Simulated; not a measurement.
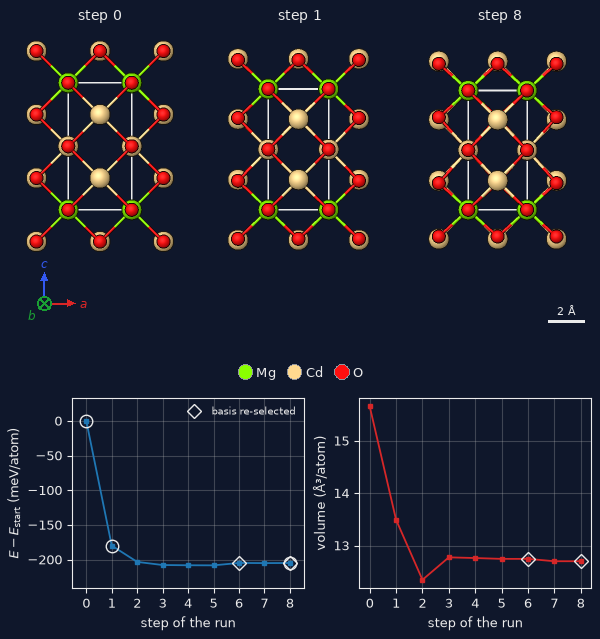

Frames of a relaxation of crystalline MgCd$_{3}$O$_{4}$ (a generated structure, set up in Pmmm) (coarse preliminary run), marked on the history of the run. Style: ball-and-stick. Shown: the cell of the calculation, along the b axis.

Method: DFT PBE, scalar-relativistic, plane waves, PAW. Settings: plane-wave cutoff 420 eV; k-point mesh 6 × 4 × 4; occupations gaussian; smearing width 0.1 eV; no spin polarisation; cell and atoms relaxed; force threshold 0.04 eV/Å; at most 70 steps.

### What happens along the run?

After 6 accepted moves (8 points after the start) the energy has fallen by 205 meV per atom. Largest force component: 0.72 eV/Å at the start, 0.0017 eV/Å at the end. The pressure goes from −16.34 to −0.01 GPa. The SCF was repeated twice at an unchanged geometry on a basis and grid sized afresh for the cell, which shifted the energy by 3.5 meV per atom at most. The largest moves relative to the cell, 0.18 Å, are those of O atoms. Largest moves by element: O 0.18 Å, Cd 0.04 Å. Mg stays in place. Cell: a 3.538 → 3.277 Å (−7.4 %), b 5.003 → 4.666 Å (−6.7 %), c 7.076 → 6.645 Å (−6.1 %). Volume −18.9 %. Some distances before and after: Mg–O 2.502 → 2.212 Å, Cd–O 2.502 → 2.307 Å, Mg–O 2.502 → 2.333 Å, Cd–O 2.502 → 2.333 Å. Among the angles between lasting bonds that change: O–Cd–O 180.0° → 173.2°, Cd–O–Cd 180.0° → 173.2°, Cd–O–Cd 90.0° → 83.5°. The space group stays Pmmm (No. 47). The run took 76 s on 1 thread of AMD EPYC 7R43 64-Core Processor (Zen 3) (shared host), peak memory 0.55 GiB. Energy changes below include the shifts from bases selected anew. From step 0 to 1: O atoms move most (0.07 Å), volume −13.8 %, energy −180 meV per atom. From step 1 to 8: O atoms move most (0.11 Å), volume −5.9 %, energy −25.1 meV per atom.

| step | E − E(0), meV/atom | largest force component, eV/Å | pressure, GPa | volume, Å³/atom | note |
| --- | --- | --- | --- | --- | --- |
| 0 | 0.00 | 0.7231 | -16.34 | 15.656 |  |
| 1 | -179.87 | 0.6817 | -6.03 | 13.491 |  |
| 2 | -203.36 | 0.2353 | 4.41 | 12.345 |  |
| 3 | -207.88 | 0.0866 | -0.33 | 12.774 |  |
| 4 | -208.20 | 0.0085 | -0.15 | 12.761 |  |
| 5 | -208.34 | 0.0102 | 0.00 | 12.745 |  |
| 6 | -204.88 | 0.0098 | -0.46 | 12.745 | same geometry, new basis |
| 7 | -205.09 | 0.0017 | 0.00 | 12.700 |  |
| 8 | -204.96 | 0.0017 | -0.01 | 12.700 | same geometry, new basis |
